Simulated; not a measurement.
## Single-point calculation, with input and output: CH4FInS

- system: CH4FInS, SMILES [CH3][In]([F])[SH]
- method: RKS RPBE-d3bjatm/def2-mTZVP

The geometry comes from this level: PBE0-D4/def2-TZVP.

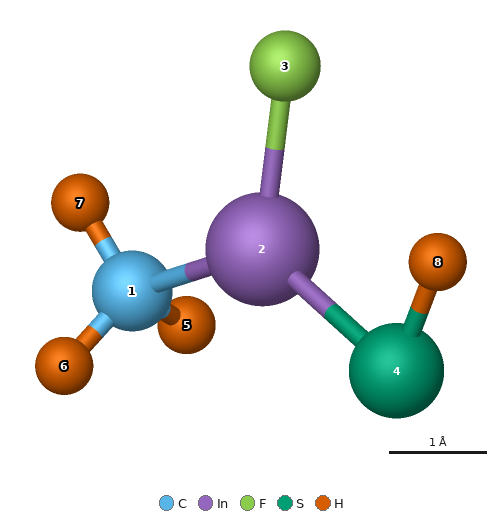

The structure (ball-and-stick view, seen at a tilt; atoms are numbered from 1 in the order of the input). Sticks mark near contacts.

Input file:
```yaml
crystal:
  periodic: [true, true, true]
  atoms:
    - {symbol: C, position_ang: [-0.868032, 1.189478, 0.586363]}
    - {symbol: In, position_ang: [0.373986, -0.353211, -0.184112]}
    - {symbol: F, position_ang: [2.301527, 0.013654, -0.242236]}
    - {symbol: S, position_ang: [0.051769, -2.533422, -1.049472]}
    - {symbol: H, position_ang: [-1.460594, 1.615527, -0.223204]}
    - {symbol: H, position_ang: [-1.538676, 0.783827, 1.342988]}
    - {symbol: H, position_ang: [-0.233559, 1.959533, 1.022368]}
    - {symbol: H, position_ang: [1.373578, -2.675365, -1.252696]}
basis:
  gaussian: {orbitals: def2-mTZVP}
hamiltonian: {xc: {name: RPBE}, dispersion: d3bjatm}
output: {forces: true}
```

Hardware: 4 threads of Arm Neoverse V1, 23 GiB of memory available, shared host.

Launched with:
```bash
dft run in.yaml --threads 4 --pin off --events-out ev --progress --plain --max-ram 10444MiB
```

What the program printed:
```
Error: YAML parse error: error: line 2 column 3: crystal: missing field `lattice` (a structure is typed as `lattice` and `atoms`, a molecule's as `atoms` in Å alone, or read from a run's directory, `checkpoint`)
 --> <input>:2:3
  |
1 | crystal:
2 |   periodic: [true, true, true]
  |   ^ crystal: missing field `lattice` (a structure is typed as `lattice` and `atoms`, a molecule's as `atoms` in Å alone, or read from a run's directory, `checkpoint`)
3 |   atoms:
4 |     - {symbol: C, position_ang: [-0.868032, 1.189478, 0.586363]}
  |
```

What the run reported:

| quantity | value |
| --- | --- |
| outcome | refused by the program |

Diagnosis:

A setting was made wrong on purpose: periodic. The program refused the input: “YAML parse error: error: line 2 column 3: crystal: missing field `lattice` (a structure is typed as `lattice` and `atoms`, a molecule's as `atoms` in Å alone, or read from a run's directory, `checkpoint`) --> <input>:2:3 | 1 | crystal: 2 | periodic: [true, true, true] | ^ crystal: missing field `lattice` (a structure …”

Cost: the run behind this (8 atoms in its input) lasted 0.05 s of wall time on 4 threads of Arm Neoverse V1. The machine was shared with other jobs. The program was a development build.
